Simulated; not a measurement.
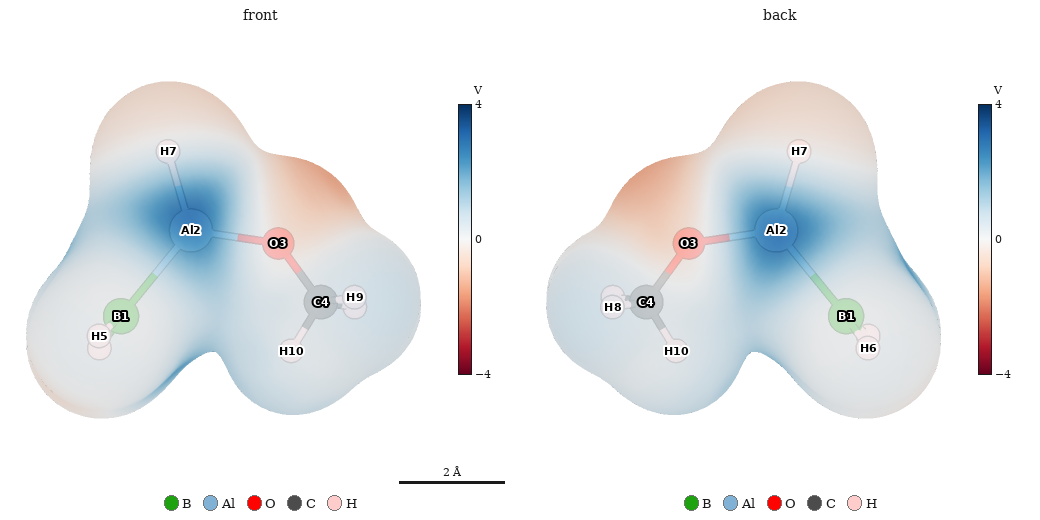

CH₆AlBO (SMILES [BH2][AlH][O]C). The molecular electrostatic potential painted on the density surface at 0.002 e/bohr³, seen from the front and from behind; red is negative and blue positive.

Geometry: PBE0-D4/def2-TZVP.

The calculation used RKS PBE0-D4/def2-TZVPP.

```xyz
10

B    -1.7918    0.8895   -0.6606
Al    0.1227    0.2096   -1.2976
O     1.2050   -0.4717   -0.1877
C     1.1630   -0.7325    1.1819
H    -1.9960    2.0151   -0.2976
H    -2.7651    0.1874   -0.6565
H     0.6622    0.2830   -2.7877
H     1.3025   -1.8028    1.3684
H     1.9683   -0.1961    1.6952
H     0.2124   -0.4328    1.6451
```

Where is the surface potential most negative and most positive?

Answer. The most negative region (about −1.4 V, or −32 kcal/mol for a unit charge) lies over O3, the most positive (about +3.0 V, or +69 kcal/mol for a unit charge) over Al2. O3 is a likely acceptor of a hydrogen bond.

Cost: the PBE0-D4/def2-TZVPP single point behind this (10 atoms in its input) needed 3.2 s of wall time on 2 threads of Arm Neoverse V1. Command: `dft run in.yaml --threads 2 --pin off --events-out ev --progress --plain --max-ram 4352MiB`. The host was shared, and the program was a development build.
